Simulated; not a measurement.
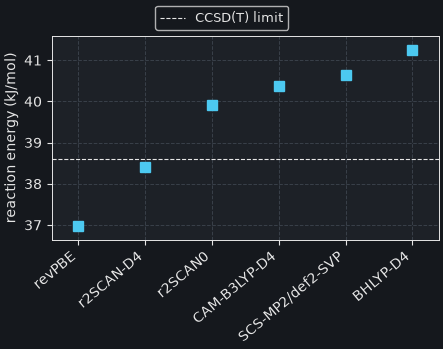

Electronic reaction energy of C₂H₈SSi (CC[SiH2]S) + PH₃ (P) → C₂H₉PSi (CC[SiH2]P) + H₂S (S) (SMILES in brackets) at several levels (functionals in def2-TZVPP unless a basis is named), isolated molecules at PBE0-D4 triple-zeta geometries, minima by their frequencies, no zero-point or thermal terms. The line is frozen-core CCSD(T) at the basis limit (MP2 extrapolated from triple and quadruple zeta, plus CCSD(T) less MP2 in a smaller set). No dispersion term is added to revPBE and r2SCAN0. The distance of SCS-MP2/def2-SVP to the limit includes basis error.

Which level comes closest to the line (CCSD(T) limit), and which misses most?

Closest r2SCAN-D4 (38.4 kJ/mol), against 38.6 kJ/mol; farthest BHLYP-D4 (41.2 kJ/mol).

Give the values.

```
           level  kJ/mol  less CCSD(T) limit
          revPBE    37.0                −1.6
       r2SCAN-D4    38.4                −0.2
         r2SCAN0    39.9                 1.3
    CAM-B3LYP-D4    40.4                 1.8
SCS-MP2/def2-SVP    40.6                 2.0
        BHLYP-D4    41.2                 2.6
   CCSD(T) limit    38.6                 0.0
```

Note: one conformer of each flexible molecule.
